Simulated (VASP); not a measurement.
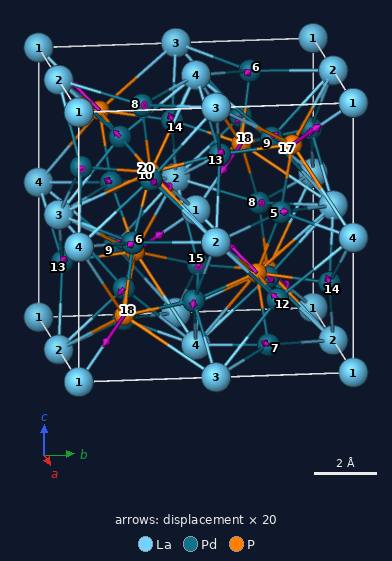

This is a relaxation of solid LaPPd₃ (a generated structure, set up in I-43m). The starting structure is drawn; purple arrows show the displacements (the part carried along by the change of the cell is left out), magnified 20 times.

Style: ball-and-stick. Shown: the conventional cell (2 times the calculation's cell), from a free direction. Lengths and directions refer to the drawn axes.

The run lets cell and atoms move.

Level of theory: Kohn-Sham DFT of a periodic cell, PBEsol, VASP PAW PBE potentials, recommended (VASP 6.6.1).

Input file:
```
  PREC = Accurate
  ENCUT = 600
  EDIFF = 1E-6
  ISMEAR = 0
  SIGMA = 0.03
  LREAL = False
  LASPH = True
  NELM = 80
  ALGO = Normal
  ISIF = 3
  LWAVE = False
  LCHARG = False
  GGA = PS
  IBRION = 2
  NSW = 90
  EDIFFG = -0.01
  KPAR = 4
```

Launched with:
```bash
cat potpaw_PBE.64/La/POTCAR potpaw_PBE.64/Pd/POTCAR potpaw_PBE.64/P/POTCAR > POTCAR
mpirun -np 4 vasp_std > vasp.out
```

What did the optimiser do to the structure, and how much energy did it gain?

The largest moves relative to the cell, 0.073 Å, are those of P atoms. Largest moves by element: P 0.073 Å, Pd 0.017 Å. La stays in place. The volume changes by −2.0 %, with a = b = c 9.032 → 8.972 Å (−0.7 %). Some distances before and after: La–P 3.027 → 2.935 Å, La–Pd 2.976 → 2.941 Å, La–P 3.711 → 3.679 Å, P–Pd 2.389 → 2.419 Å. The space group stays I-43m (No. 217). Over 10 geometry steps the energy falls by 0.110 eV per cell of the calculation. The largest force component goes from 0.27 to 0.0059 eV/Å. The pressure goes from −1.85 to 0.02 GPa. It ran on 4 threads of AMD EPYC 7R13 Processor (Zen 3), with other jobs on the host.

Timing: the PBEsol cell relaxation behind this (20 atoms in its input) took 45 min (wall time) on 4 MPI ranks of AMD EPYC 7R13 (Zen 3). The machine was shared with other jobs, which can slow a run.
